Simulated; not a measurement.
# HfO2 monolayer (2H): modes against biaxial strain in the plane of the sheet, part 2 of 2

Wanted: the shifts of the zone-centre modes of HfO2 monolayer (2H) with strain.

DFT PBE, scalar-relativistic, plane waves, PAW; PAW set soft_1.

So far, highest optical mode at the zone centre (no LO-TO term) (cm⁻¹): step 5 (zone-centre response at rest) 682.

## 7. Zone-centre modes of the member: biaxial strain of +5 % in the plane of the sheet

The zone-centre modes follow for biaxial strain of +5 % in the plane of the sheet.

Contents of input.yaml:

```yaml
crystal:
  lattice:
    - [3.274052343, 0.0, 0.0]
    - [-1.6370261715, 2.8354125023, 0.0]
    - [0.0, 0.0, 28.7]
  atoms:
    - { symbol: Hf, position: [0.3333333333, 0.6666666667, 0.3484320557] }
    - { symbol: O, position: [0.6666666667, 0.3333333333, 0.3884323138] }
    - { symbol: O, position: [0.6666666667, 0.3333333333, 0.3084317976] }
  periodic: [true, true, false]
kpoints:
  mp_grid: { grid: [12, 12, 1] }
hamiltonian:
  xc: pbe
  pseudopotentials: { kind: paw, paw: { folder: soft_1 } }
scf:
  occupations: { method: fixed }
output:
  eigenvalues: true
phonons:
  method: dfpt
```

On the command line:

```sh
$ dft run input.yaml --threads 4 --pin off --max-ram 16384MiB --backend cpu --events-out ev --progress --plain --runs-dir out
```

Numbers of over 12 decimals in the logs are rounded to 6 here.

The program printed:

```text
[...]
Crystal: 3 atoms, lattice volume = 266.430 Å³
Basis set: ecut = 420 eV, 5303 PW (Γ), exchange–correlation on 48×48×384 points (8 copies of the dense FFT grid, shifted against one another)
Bands: 23, of which v1, the nominal top of the filled ones, is band 19 counted from 1 (18 counted from 0)
Symmetry: 12 space group operations
k-points: 43 of 144 (irreducible under 2 space group operations, time reversal used)
[...]
SCF iter   1: F=—  HF=-16864.424777 eV  |F-HF|=—  |Δ(HF+E_count)|=         —  Δρ=7.37e-2  dr2=1.76e1  ethr=3.10e-3  ⟨swp⟩=6.3  Hψ=5004  notcnv=0  defer=69
[...]
SCF iter  13: F=-16859.915326 eV  HF=-16859.915326 eV  |F-HF|=1.09e-10  |Δ(HF+E_count)|=   2.79e-9  Δρ=8.86e-8  dr2=1.63e-11  ethr=1.00e-12  ⟨swp⟩=11.0  Hψ=10715  notcnv=2
SCF 1 converged in 13 iterations: F = -16859.915326 eV  dr2 = 1.63e-11
[...]
SCF converged after 13 iterations
Free energy (F): -16859.915326 eV
[...]
Internal energy: -16859.915326 eV  (E = F + TS)
E sigma→0 (E₀):  -16859.915326 eV
Fermi energy:    -7.670404 eV
[...]
--- Band table (eV; the first three rows and the last of 43) ---
  k-point 0: bands = [... 15 lower, -11.0206, -9.6403, -9.6403, -7.8156, -4.8021, -3.2589, -2.1925, -2.1925]
  k-point 1: bands = [... 15 lower, -10.9353, -9.7161, -9.7099, -7.7784, -4.5350, -3.5086, -2.2258, -2.1759]
  k-point 2: bands = [... 15 lower, -10.7006, -9.9125, -9.8884, -7.7136, -4.6217, -3.1304, -2.5199, -2.1155]
  k-point 42: bands = [... 15 lower, -10.8111, -10.0658, -9.6024, -7.7405, -5.9781, -3.0454, -1.9461, -0.9294]
[...]
ASR residual: 1.513e-4 → 0.000e0 eV/Å²; symmetrization residual: 2.097e-5 eV/Å²
[...]
ASR residual per site (eV/Å²): 7.64e-5 8.97e-5 1.51e-4
  Γ frequencies (cm⁻¹): -294.83 -294.83 0.00 0.00 0.00 285.42 285.42 475.33 673.09
[...]
```

It took 49 s on 4 threads of Arm Neoverse V2, shared host; peak memory 1.2 GiB.

This step gave:

```
sum-rule residual before enforcement                    : 1.51e-4 eV/Å²
highest optical mode at the zone centre (no LO-TO term) : 673.1 cm⁻¹
lowest optical zone-centre mode                         : -294.8 cm⁻¹
```

Without the LO-TO term. Patterns of degenerate modes are one choice out of their space. Modes at Γ, with each element's share of the kinetic energy (negative means imaginary):

```
mode  frequency (cm⁻¹)  symmetry  Hf %  O %
   1            -294.8       E''     0  100
   2            -294.8       E''     0  100
   3               0.0  acoustic    85   15
   4               0.0  acoustic    85   15
   5               0.0  acoustic    85   15
   6             285.4        E'    15   85
   7             285.4        E'    15   85
   8             475.3      A2''    15   85
   9             673.1       A1'     0  100
```

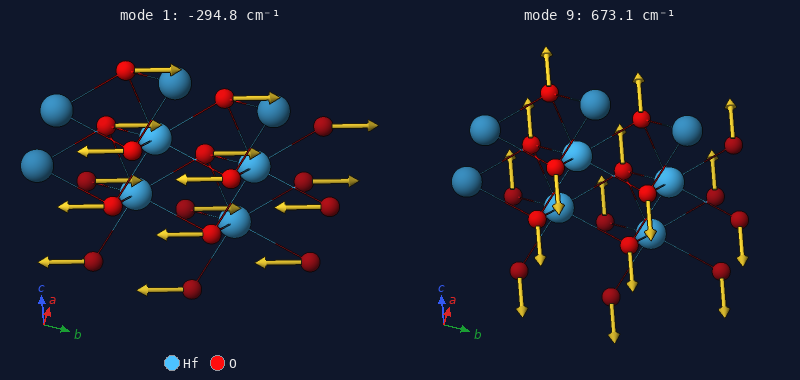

Displacement patterns of modes 1 and 9 at Γ; arrows are exaggerated. 2×2×1 cells are drawn. Some periodic images of atoms are drawn too.

The lowest optical mode is imaginary, 294.8i cm⁻¹, so the energy falls along it, and the highest lies at 673.1 cm⁻¹.

## 8. Relaxation of a member: biaxial strain of -3 % in the plane of the sheet

The cell takes a biaxial strain of -3 % in the plane of the sheet. The cell is held, and the atoms relax in it.

input.yaml, the sections that differ from step 7:

```yaml
crystal:
  lattice:
    - [3.0246007359, 0.0, 0.0]
    - [-1.512300368, 2.6193810736, 0.0]
    - [0.0, 0.0, 28.7]
  atoms:
    - { symbol: Hf, position: [0.3333333333, 0.6666666667, 0.3484320557] }
    - { symbol: O, position: [0.6666666667, 0.3333333333, 0.3893997522] }
    - { symbol: O, position: [0.6666666667, 0.3333333333, 0.3074643592] }
  periodic: [true, true, false]
output:
  forces: true
  stress: true
  eigenvalues: true
relax:
  adjacent_minimum: "off"
  f_tol: 0.001
  max_steps: 60
# kpoints, hamiltonian, scf: as in step 7
# phonons: removed
```

The program printed:

```text
[...]
Crystal: 3 atoms, lattice volume = 227.378 Å³
Basis set: ecut = 420 eV, 4391 PW (Γ), exchange–correlation on 48×48×384 points (8 copies of the dense FFT grid, shifted against one another)
Bands: 23, of which v1, the nominal top of the filled ones, is band 19 counted from 1 (18 counted from 0)
Symmetry: 12 space group operations
[...]
--- Relaxed structure (4 steps of the walk, 4 accepted, 0 SCFs on fresh bases) ---
  F+E_penalty+E_count = -16860.08570132 eV   max|allowed force component| = 1.541e-4 eV/Å
  cell:  # Å, volume = 227.3781 Å³
    - [3.024601, 2.8867533068567832e-11, 0.0]
    - [-1.512300, 2.619381, 0.0]
    - [0.0, 0.0, 28.7]
  atoms:
    - { symbol: Hf, position: [0.333333, 0.666667, 0.3484320557] }
    - { symbol: O, position: [0.666667, 0.333333, 0.389613] }
    - { symbol: O, position: [0.666667, 0.333333, 0.307251] }
[key lines of the parts left out:]
SCF converged after 4 iterations
Free energy (F): -16860.085701 eV
Fermi energy:    -8.454681 eV
P = ½ c Tr σ = 8.1834 N/m
```

The job ended after 11 s (4 threads; peak memory 0.53 GiB; 41 s of CPU time).

Step by step:

```
step  energy less that of the first step (eV)  largest force component (eV/Å)
   1                                   0.0000                          0.1718
   2                                  -0.0008                          0.0812
   3                                  -0.0010                          0.0003
   4                                  -0.0010                          0.0002
```

The run keeps the 12 symmetry operations that it works with, so distortions that break them were not tested.

The relaxed structure:

```cif
data_structure
_symmetry_space_group_name_H-M 'P 1'
_symmetry_Int_Tables_number 1
_cell_length_a 3.0246
_cell_length_b 3.0246
_cell_length_c 28.7000
_cell_angle_alpha 90.000
_cell_angle_beta 90.000
_cell_angle_gamma 120.000
_cell_volume 227.38
loop_
_atom_site_label
_atom_site_type_symbol
_atom_site_fract_x
_atom_site_fract_y
_atom_site_fract_z
_atom_site_occupancy
Hf1 Hf 0.33333 0.66667 0.34843 1
O2 O 0.66667 0.33333 0.38961 1
O3 O 0.66667 0.33333 0.30725 1
```

Numbers from this step:

```
gap on the k-mesh : 2.222 eV
area per atom     : 2.641 Å²
```

The largest force component left is 0.15 meV/Å.

## 9. Modes of this member: biaxial strain of -3 % in the plane of the sheet

The zone-centre modes follow for biaxial strain of -3 % in the plane of the sheet.

input.yaml, the sections that differ from step 8:

```yaml
crystal:
  lattice:
    - [3.0246007359, 0.0, 0.0]
    - [-1.512300368, 2.6193810736, 0.0]
    - [0.0, 0.0, 28.7]
  atoms:
    - { symbol: Hf, position: [0.3333333333, 0.6666666667, 0.3484320557] }
    - { symbol: O, position: [0.6666666667, 0.3333333333, 0.3896129144] }
    - { symbol: O, position: [0.6666666667, 0.3333333333, 0.307251197] }
  periodic: [true, true, false]
output:
  eigenvalues: true
phonons:
  method: dfpt
# kpoints, hamiltonian, scf: as in step 8
# relax: removed
```

The program printed:

```text
[...]
Crystal: 3 atoms, lattice volume = 227.378 Å³
Basis set: ecut = 420 eV, 4391 PW (Γ), exchange–correlation on 48×48×384 points (8 copies of the dense FFT grid, shifted against one another)
Bands: 23, of which v1, the nominal top of the filled ones, is band 19 counted from 1 (18 counted from 0)
Symmetry: 12 space group operations
[...]
k-point 2: bands = [... 15 lower, -10.9015, -10.4176, -10.3254, -8.5169, -4.9332, -1.8340, -1.8332, -1.6894]
  k-point 42: bands = [... 15 lower, -11.3236, -10.2103, -10.0804, -8.6025, -6.2326, -1.9759, -0.5927, 0.2162]
[...]
ASR residual: 6.016e-5 → 0.000e0 eV/Å²; symmetrization residual: 3.696e-6 eV/Å²
[...]
ASR residual per site (eV/Å²): 6.02e-5 4.43e-5 4.55e-5
  Γ frequencies (cm⁻¹): 0.00 0.00 0.00 14.73 14.73 401.54 401.54 580.18 687.19
[...]
[key lines of the parts left out:]
SCF converged after 11 iterations
Free energy (F): -16860.085701 eV
Fermi energy:    -8.454689 eV
```

Wall time 46 s (4 threads); peak memory 1.1 GiB.

Numbers from this step:

```
sum-rule residual before enforcement                    : 6.02e-5 eV/Å²
highest optical mode at the zone centre (no LO-TO term) : 687.2 cm⁻¹
lowest optical zone-centre mode                         : 14.73 cm⁻¹
```

Without the LO-TO term. Patterns of degenerate modes are one choice out of their space. Modes at Γ, with each element's share of the kinetic energy:

```
mode  frequency (cm⁻¹)  symmetry  Hf %  O %
   1               0.0  acoustic    85   15
   2               0.0  acoustic    85   15
   3               0.0  acoustic    85   15
   4              14.7       E''     0  100
   5              14.7       E''     0  100
   6             401.5        E'    15   85
   7             401.5        E'    15   85
   8             580.2      A2''    15   85
   9             687.2       A1'     0  100
```

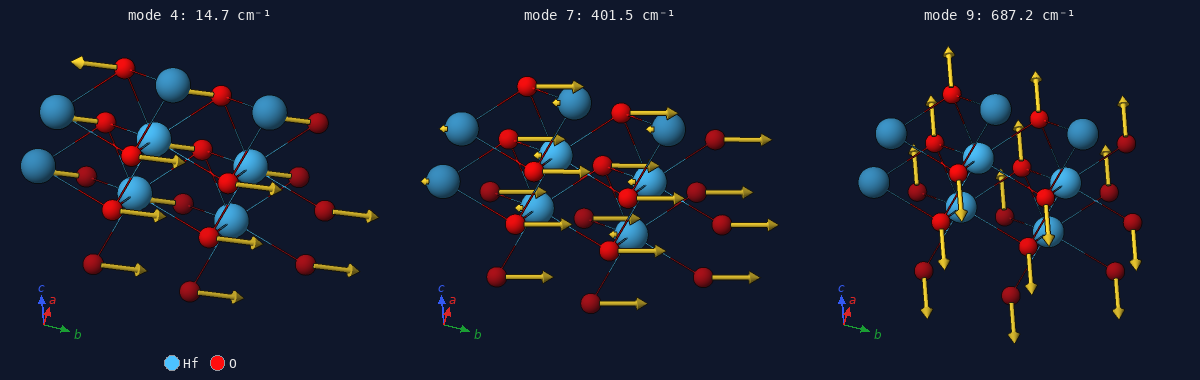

Displacement patterns of modes 4, 7 and 9 at Γ; arrows are exaggerated. 2×2×1 cells are drawn. Some periodic images of atoms are drawn too.

The lowest optical mode is real, 14.7 cm⁻¹, and the highest lies at 687.2 cm⁻¹.

## 10. All members side by side

The members are set side by side, also those not shown above.

Energies are extrapolated to zero smearing, and E0 is that at rest; imaginary frequencies occur in the series; the cell is clamped and the atoms are relaxed. State of the crystal along the series:

```
strain (%)  E - E0 (meV/atom)  gap on mesh (eV)
        -3              40.69             2.222
        -2              17.78             2.165
        -1              4.364             2.104
         0                  0              2.04
         1               4.19             1.973
         2              16.51             1.905
         3              36.45             1.826
         4              63.59             1.733
         5              97.48             1.642
```

Optical modes are counted from below at rest and tracked from member to member by their patterns, and modes that stay within 0.3 cm⁻¹ of each other stand once; labels, where given, are those at rest; imaginary frequencies occur in the series; the cell is clamped and the atoms are relaxed. Optical modes along the series:

```
strain (%)  optical mode 1 E'' (cm⁻¹)  optical mode 2 E' (cm⁻¹)  optical mode 3 A2'' (cm⁻¹)  optical mode 4 A1' (cm⁻¹)
        -3                      14.73                     401.5                       580.2                      687.2
        -2                     -104.5                     389.2                       566.3                      685.6
        -1                     -148.8                     376.2                       552.5                        684
         0                     -182.7                     362.4                         539                      682.4
         1                       -211                     348.1                       525.8                      680.8
         2                     -235.7                     333.2                       512.8                      679.1
         3                     -257.5                     317.8                         500                      677.2
         4                     -277.1                     301.8                       487.5                      675.2
         5                     -294.8                     285.4                       475.3                      673.1
```

Value and slope at zero strain of a cubic (a lower polynomial where under five rows exist) through the rows within 2 % of rest. Slopes at rest:

```
               mode  frequency (cm⁻¹)  shift per percent of strain (cm⁻¹)
  optical mode 2 E'             362.5                              -14.03
optical mode 3 A2''               539                              -13.39
 optical mode 4 A1'             682.4                                -1.6
```

## 11. Summary of results

| Item | Value |
| --- | --- |
| members | 9 |
| highest optical mode at the zone centre (no LO-TO term), at rest | 682.4 cm⁻¹ |
| optical mode 2 E', shift per percent | -14.03 cm⁻¹ |
| optical mode 3 A2'', shift per percent | -13.39 cm⁻¹ |
| optical mode 4 A1', shift per percent | -1.60 cm⁻¹ |

In words: The fastest shift in the table of slopes is -14.0 cm⁻¹ for each percent (optical mode 2 E'). A mode is imaginary at strain (%) -2, -1, 0, 1, 2, 3, 4 and 5, where this structure is not a minimum. These are harmonic frequencies at zero temperature: anharmonic shifts, linewidths and thermal expansion are left out. Spin-orbit coupling is left out, which can matter for the heavy elements here. The starting cell was built on a prototype and not taken from a measurement. Only the zone centre was solved, so an instability at another wavevector cannot show here. In a sheet the LO-TO splitting vanishes at the zone centre, so no such term is missing here.

[Logs are printed without paths, hosts, clocks, repeated set-up lines and the standing remarks that a program may print on its own settings, such as how far it seeks lower states.]

[Hosts, paths, dates, database ids (printed as entryN), source tags and the programs' standing remarks are cut or masked in the printed files.]
